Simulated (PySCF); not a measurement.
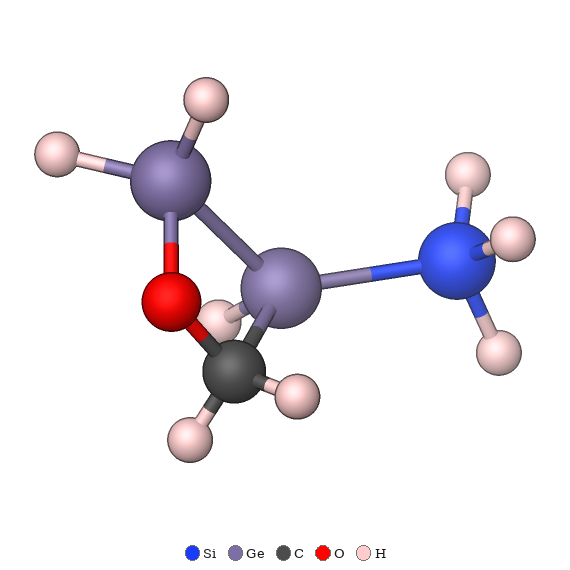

The geometry was computed by an optimisation with GFN2-xTB. No frequency run is at hand to confirm it as a minimum. Level of theory: CAM-B3LYP/def2-SVPD, gas phase (PySCF 2.14.0). Excitations: vertical, linear response.

What is the lowest vertical singlet excitation?

5.35 eV.

What is the mean static polarisability?

111.7 bohr³.

Give the LUMO energy (Kohn–Sham orbital) at this level.

−0.19 eV.

What is the dipole moment?

2.70 D.

The geometry is semi-empirical. Around Ge, Si such bond lengths and angles can be off by a tenth of an ångström or more and by several degrees, and values that hang on the shape move with them.

Run time: the TDDFT CAM-B3LYP/def2-SVPD run behind this (13 atoms in its input) needed 86 s of wall time on one thread of Arm Neoverse N1, with a peak memory of 0.96 GiB. The host was shared with other jobs.
